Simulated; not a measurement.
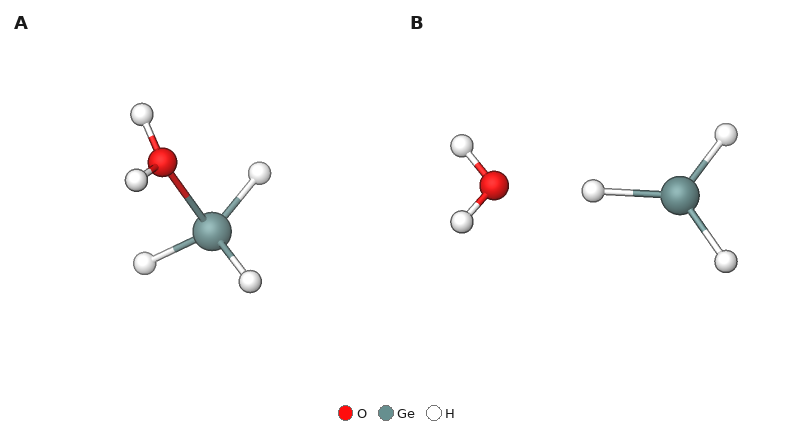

2 stationary structures of one formula. Charge +1, singlet. Geometries: PBE0-D4/def2-TZVP. Electronic energies: PBE-D4/def2-TZVPP, without zero-point energy. No frequency run is at hand to confirm each as a minimum. Each is one conformer, not always the lowest.

**Which structure is the most stable?**

A is lowest (Cs); B lies 142.0 kJ/mol above it.

Give E(B) − E(A) in kJ/mol at these levels too: PBE-D4/def2-TZVPP; PBE0-D4/def2-TZVP; r2SCAN-D4/def2-TZVPP; ωB97M-V/def2-TZVPP; PBE0-D4/def2-TZVPP; B3LYP-D4/def2-TZVPP; RHF-CCSD(T) (frozen core)/def2-TZVPP.

```
                               level  E(B) − E(A) (kJ/mol)
                   PBE-D4/def2-TZVPP                +142.0
                   PBE0-D4/def2-TZVP                +151.9
                r2SCAN-D4/def2-TZVPP                +161.1
                  ωB97M-V/def2-TZVPP                +153.6
                  PBE0-D4/def2-TZVPP                +151.9
                 B3LYP-D4/def2-TZVPP                +144.2
RHF-CCSD(T) (frozen core)/def2-TZVPP                +158.1
```

Time and hardware: 14 timed runs behind this (inputs of 7 atoms) needed 0.9 to 20 s of wall time each (median 2.2 s), on 2 threads of Arm Neoverse V2. Among them: PBE-D4/def2-TZVPP (2 runs), 0.9 to 1 s each; CCSD(T)/def2-TZVPP (2 runs), 19 to 20 s each. Each time covers all that its run computed. The hosts were shared, so the times are rough. The program was a development build.
